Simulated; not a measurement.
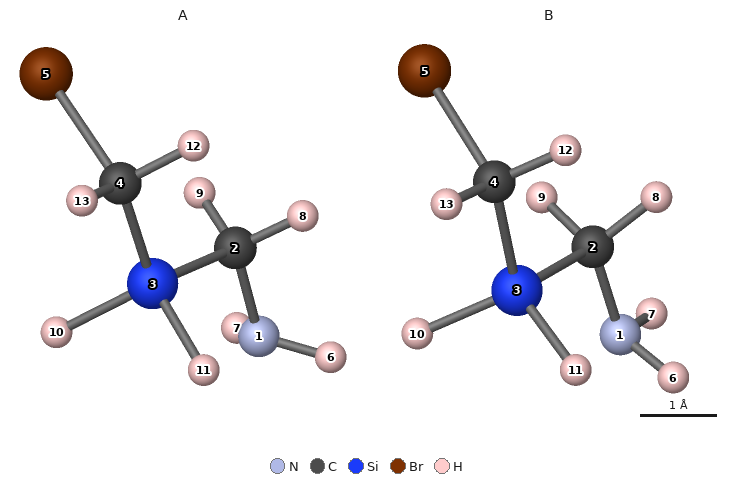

Two geometries of C2H8BrNSi, drawn at one scale. One is the start of a relaxation, the other its converged end. The picture is a ball-and-stick view, seen from a free direction.

Method: RKS PBE0-D4/def2-SVP. Settings: no spin polarisation; force threshold 0.015 eV/Å; at most 40 steps.

**Which of the two is the end point?**

Structure B is the relaxed one. The run was meant to prepare an end point of a later path (inversion) calculation, from a guessed geometry; whether the relaxed structure still is that end point isn't judged here. Over 10 accepted moves (13 points after the start) the energy falls by 56.8 kJ/mol. Largest force component: 4.2 eV/Å at the start, 0.0093 eV/Å at the end. The line search rejected the trial steps at points 7, 10, 12 of the run, counted from 0. H7 moves most after the best rigid fit: 0.67 Å. Largest moves by element: H 0.67 Å, Br 0.17 Å, C 0.16 Å, N 0.11 Å, Si 0.10 Å. Some distances before and after: Si3–C4 1.791 → 1.895 Å, C4–H13 1.017 → 1.099 Å, C2–H8 1.049 → 1.112 Å, C4–H12 1.149 → 1.099 Å. Among the angles between lasting bonds that change: Si3–C4–H13 118.9° → 112.3°, N1–C2–H8 109.8° → 116.1°, H10–Si3–H11 103.0° → 109.0°. Among other motions, groups turn about N1–C2 by about 50°. Cost: 48 s on 2 threads of Intel(R) Xeon(R) Platinum 8488C (Sapphire Rapids), on a shared host, peak memory 0.37 GiB.
